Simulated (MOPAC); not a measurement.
# A workflow on C2H8O2Si (SMILES CC[SiH](O)O)

Wanted: energy and forces (PM3), then energy and gradient (PM3), then energy and gradient (PM3), then energy and gradient (PM3), then energy and forces (PM3), then energy and gradient (PM3), then energy and forces (PM3) of C2H8O2Si. 

The results are computed with MOPAC 23.2.5.

## 1. The molecule

C2H8O2Si has 13 atoms, charge 0, and is taken as a singlet. As SMILES, `CC[SiH](O)O`. The coordinates come from a PBE0-D4/def2-TZVP relaxation. This is one conformer, not always the lowest.

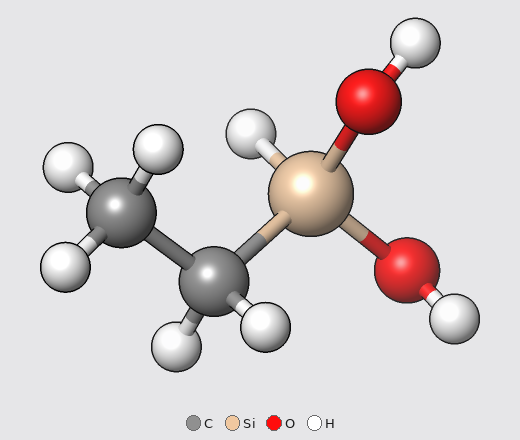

Viewed from a chosen angle; carbon grey, silicon light orange, oxygen red, hydrogen white.

## 2. Energy and gradient at PM3 (COSMO water, surface segments 12) (run 1)

Input file job.mop:

```
PM3 DISP NSPA=12 EPS=78.4 1SCF CHARGE=0 GRADIENTS AUX(PRECISION=6) THREADS=1
C2H8O2Si, PM3

C     0.000000  0    0.000000  0    0.000000  0   0   0   0
C     1.527295  1    0.000000  0    0.000000  0   1   0   0
Si    1.858740  1  113.701260  1    0.000000  0   2   1   0
O     1.646449  1  112.780670  1 -177.863430  1   3   2   1
O     1.648005  1  112.247360  1  118.724800  1   3   4   2
H     1.091901  1  111.084540  1  -60.381130  1   1   2   3
H     1.093539  1  107.362050  1 -121.963430  1   1   6   2
H     1.092694  1  107.880800  1 -115.422410  1   1   6   7
H     1.095747  1  110.676440  1  178.116670  1   2   1   6
H     1.096958  1  106.016060  1  119.448820  1   2   9   1
H     1.485257  1  103.355030  1  119.114050  1   3   4   5
H     0.958411  1  117.495490  1 -177.776960  1   4   3  11
H     0.957963  1  117.466450  1  -50.987800  1   5   3  11
```

On the command line:

```
mopac job.mop
```

job.out:

```text
MOPAC v23.2.5
PM3 CALCULATION RESULTS
[...]
           Empirical Formula: C2 H8 O2 Si  =    13 atoms
      MOLECULAR POINT GROUP   :   C1
[...]
     SCF FIELD WAS ACHIEVED
[...]
                              SUM =       -171.22650 KCAL/MOL = FINAL HEAT OF FORMATION
          VAN DER WAALS AREA      =        127.50 SQUARE ANGSTROMS
          TOTAL ENERGY            =      -1023.70563 EV
          ELECTRONIC ENERGY       =       -926.06594 EV
          CORE-CORE REPULSION     =        -97.63969 EV
          DIELECTRIC ENERGY       =         -0.28060 EV
          COSMO AREA              =        127.50 SQUARE ANGSTROMS
          COSMO VOLUME            =        117.74 CUBIC ANGSTROMS
          GRADIENT NORM           =         73.00042          =       20.24667 PER ATOM
          IONIZATION POTENTIAL    =          9.766690 EV
          HOMO LUMO ENERGIES (EV) =         -9.767  1.287
          NO. OF FILLED LEVELS    =         16
[...]
 DIPOLE           X         Y         Z       TOTAL
 POINT-CHG.    -0.303    -0.371    -0.370     0.606
 HYBRID         0.469     0.126     0.654     0.814
 SUM            0.166    -0.245     0.284     0.410
[...]
 * JOB ENDED NORMALLY *
[...]
```

Wall time 0.04 s (1 thread of Arm Neoverse N1, shared host).

## 3. Energy and gradient at PM3 (COSMO water, surface segments 32) (run 2)

job.mop, as its differences from that of step 2:

```diff
@@ -1,3 +1,3 @@
-PM3 DISP NSPA=12 EPS=78.4 1SCF CHARGE=0 GRADIENTS AUX(PRECISION=6) THREADS=1
-C2H8O2Si, PM3
+NSPA=32 GRADIENTS DISP EPS=78.4 1SCF PM3 AUX(PRECISION=9) THREADS=1
+gradient of C2H8O2Si
```

On the command line:

```
mopac job.mop
```

job.out:

```text
MOPAC v23.2.5
PM3 CALCULATION RESULTS
[...]
           Empirical Formula: C2 H8 O2 Si  =    13 atoms
      MOLECULAR POINT GROUP   :   C1
[...]
     SCF FIELD WAS ACHIEVED
[...]
                              SUM =       -170.80407 KCAL/MOL = FINAL HEAT OF FORMATION
          VAN DER WAALS AREA      =        127.50 SQUARE ANGSTROMS
          TOTAL ENERGY            =      -1023.68731 EV
          ELECTRONIC ENERGY       =       -947.52371 EV
          CORE-CORE REPULSION     =        -76.16360 EV
          DIELECTRIC ENERGY       =         -0.26118 EV
          COSMO AREA              =        127.50 SQUARE ANGSTROMS
          COSMO VOLUME            =        117.74 CUBIC ANGSTROMS
          GRADIENT NORM           =         72.80591          =       20.19273 PER ATOM
          IONIZATION POTENTIAL    =          9.768457 EV
          HOMO LUMO ENERGIES (EV) =         -9.768  1.280
          NO. OF FILLED LEVELS    =         16
[...]
 DIPOLE           X         Y         Z       TOTAL
 POINT-CHG.    -0.288    -0.375    -0.335     0.580
 HYBRID         0.465     0.127     0.641     0.802
 SUM            0.177    -0.248     0.305     0.431
[...]
 * JOB ENDED NORMALLY *
[...]
```

It took 0.04 s on 1 thread of Arm Neoverse N1, shared host.

Runs 3 to 6 aren't shown in full; the table further down has their settings and results.

## 4. Energy and forces at PM3 (COSMO water, surface segments 252) (run 7)

Input file input.mop:

```
GRADIENTS 1SCF EPS=78.4 NSPA=252 DISP PM3 AUX(PRECISION=6) THREADS=1


C     0.000000  0    0.000000  0    0.000000  0   0   0   0
C     1.527295  1    0.000000  0    0.000000  0   1   0   0
Si    1.858740  1  113.701260  1    0.000000  0   2   1   0
O     1.646449  1  112.780670  1 -177.863430  1   3   2   1
O     1.648005  1  112.247360  1  118.724800  1   3   4   2
H     1.091901  1  111.084540  1  -60.381130  1   1   2   3
H     1.093539  1  107.362050  1 -121.963430  1   1   6   2
H     1.092694  1  107.880800  1 -115.422410  1   1   6   7
H     1.095747  1  110.676440  1  178.116670  1   2   1   6
H     1.096958  1  106.016060  1  119.448820  1   2   9   1
H     1.485257  1  103.355030  1  119.114050  1   3   4   5
H     0.958411  1  117.495490  1 -177.776960  1   4   3  11
H     0.957963  1  117.466450  1  -50.987800  1   5   3  11
```

On the command line:

```
mopac input.mop
```

input.out:

```text
MOPAC v23.2.5
PM3 CALCULATION RESULTS
[...]
           Empirical Formula: C2 H8 O2 Si  =    13 atoms
      MOLECULAR POINT GROUP   :   C1
[...]
     SCF FIELD WAS ACHIEVED
[...]
                              SUM =       -170.30537 KCAL/MOL = FINAL HEAT OF FORMATION
          VAN DER WAALS AREA      =        127.50 SQUARE ANGSTROMS
          TOTAL ENERGY            =      -1023.66569 EV
          ELECTRONIC ENERGY       =       -952.54862 EV
          CORE-CORE REPULSION     =        -71.11707 EV
          DIELECTRIC ENERGY       =         -0.23754 EV
          COSMO AREA              =        127.50 SQUARE ANGSTROMS
          COSMO VOLUME            =        117.74 CUBIC ANGSTROMS
          GRADIENT NORM           =         72.76729          =       20.18202 PER ATOM
          IONIZATION POTENTIAL    =          9.772465 EV
          HOMO LUMO ENERGIES (EV) =         -9.772  1.274
          NO. OF FILLED LEVELS    =         16
[...]
 DIPOLE           X         Y         Z       TOTAL
 POINT-CHG.    -0.295    -0.365    -0.333     0.576
 HYBRID         0.463     0.120     0.641     0.800
 SUM            0.168    -0.245     0.308     0.428
[...]
 * JOB ENDED NORMALLY *
[...]
```

It took 0.06 s on 1 thread of Arm Neoverse N1, shared host.

## 5. Overview of the runs

```csv
run,level,surface segments,heat of formation (kcal/mol),dipole moment (D),HOMO energy (eV),LUMO energy (eV),wall time
1,"PM3 (COSMO water, surface segments 12)",12,-171.23,0.41,-9.77,1.29,0.04 s
2,"PM3 (COSMO water, surface segments 32)",32,-170.80,0.43,-9.77,1.28,0.04 s
3,"PM3 (COSMO water, surface segments 42)",42,-170.64,0.43,-9.77,1.28,0.04 s
4,"PM3 (COSMO water, surface segments 92)",92,-170.34,0.42,-9.77,1.28,0.04 s
5,"PM3 (COSMO water, surface segments 122)",122,-170.33,0.42,-9.78,1.27,0.06 s
6,"PM3 (COSMO water, surface segments 162)",162,-170.30,0.42,-9.77,1.27,0.04 s
7,"PM3 (COSMO water, surface segments 252)",252,-170.31,0.43,-9.77,1.27,0.06 s
```

Convergence of the heat of formation of singlet C2H8O2Si with the surface segments, against the last point:

```csv
surface segments,from the last (mEh),wall time
12,-1.468,0.04 s
32,-0.795,0.04 s
42,-0.527,0.04 s
92,-0.054,0.04 s
122,-0.032,0.06 s
162,+0.009,0.04 s
252,+0.000,0.06 s
```

Convergence of the dipole moment of singlet C2H8O2Si with the surface segments, against the last point:

```csv
surface segments,from the last (D),wall time
12,-0.0182,0.04 s
32,+0.0032,0.04 s
42,+0.0027,0.04 s
92,-0.0078,0.04 s
122,-0.0055,0.06 s
162,-0.0034,0.04 s
252,+0.0000,0.06 s
```

## 6. Outcome

| quantity | value |
| --- | --- |
| run 7, PM3: total energy | -37.61902 Eh |
| run 7, PM3: dipole moment | 0.43 D |
| run 7, PM3: HOMO energy | -9.77 eV |
| run 7, PM3: LUMO energy | 1.27 eV |
| run 7, PM3: HOMO–LUMO gap | 11.05 eV |
| run 7, PM3: heat of formation | -170.3 kcal/mol |

**Reading.** For the heat of formation of singlet C2H8O2Si to stay within 1 mEh of the last point, 32 is the least that serves (0.04 s against 0.06 s). For the heat of formation of singlet C2H8O2Si to stay within 0.1 mEh of the last point, 92 is the least that serves (0.04 s against 0.06 s). For the dipole moment of singlet C2H8O2Si to stay within 0.01 D of the last point, 32 is the least that serves (0.04 s against 0.06 s). Over the runs the total energy spans 0.040 eV. All runs together took 0.32 s, the longest 0.06 s.
